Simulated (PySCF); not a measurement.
```xyz
21
charge 0, multiplicity 1
C    -1.5647    2.1426   -0.2515
C    -1.5632    0.6503   -0.5576
C    -0.6507   -0.2422   -0.1702
C    -0.8071   -1.7614   -0.5151
C     0.7028   -0.0185    0.4860
C     1.1582   -1.1340    1.4126
C     1.8106    0.4142   -0.5521
H    -2.5212    2.5358    0.1218
H    -0.7407    2.4500    0.4227
H    -1.4645    2.7880   -1.1024
H    -2.3806    0.2739   -1.0635
H     0.0697   -2.1453   -1.0511
H    -1.6923   -1.8801   -1.2079
H    -0.9855   -2.2785    0.4449
H     0.6546    0.8705    1.1654
H     1.2104   -2.0280    0.8349
H     0.3047   -1.2067    2.0702
H     2.1053   -0.9054    1.9223
H     1.5321    1.2439   -1.1844
H     2.7772    0.6413   -0.0433
H     1.9461   -0.5537   -1.2199
```

Geometry: a frame of a GFN2-xTB molecular-dynamics simulation, not a minimum.

What structure does this define?

The molecule is C7H14. Its SMILES string is `C/C=C(/C)C(C)C`. It has no ring. Among its groups: alkene. Coordination: 5 C tetrahedral; 2 C trigonal planar.

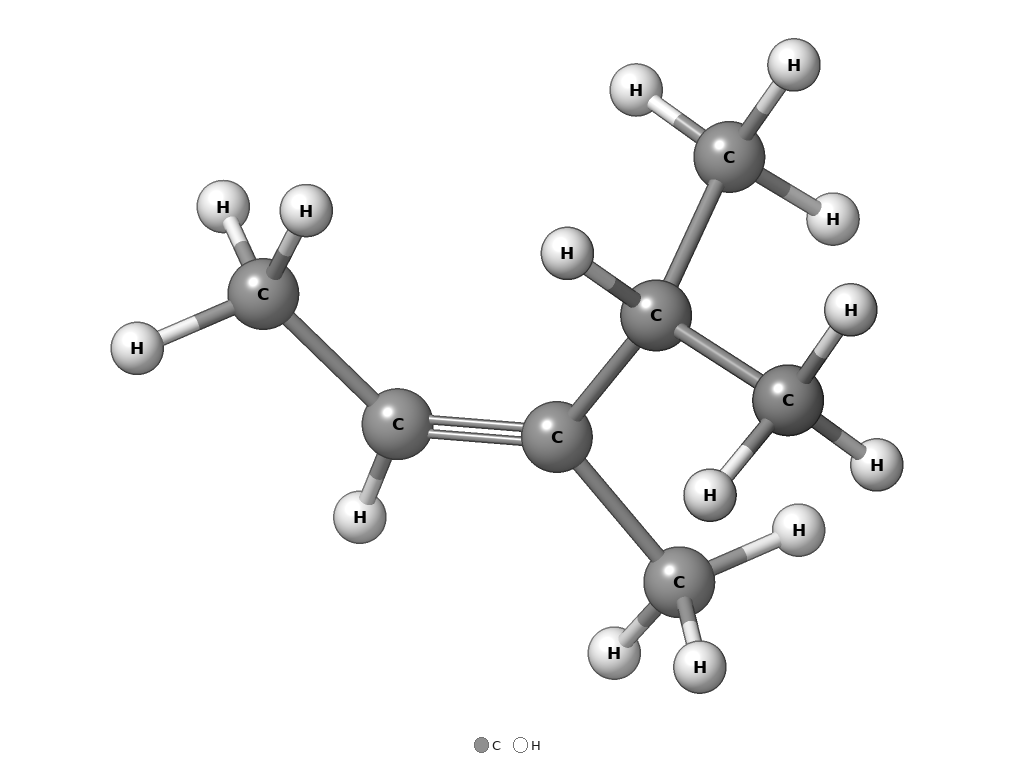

Cost: the PBE0/pcSseg-1 NMR shielding run behind this (21 atoms in its input) took 88 s of wall time on one thread (processor not recorded).
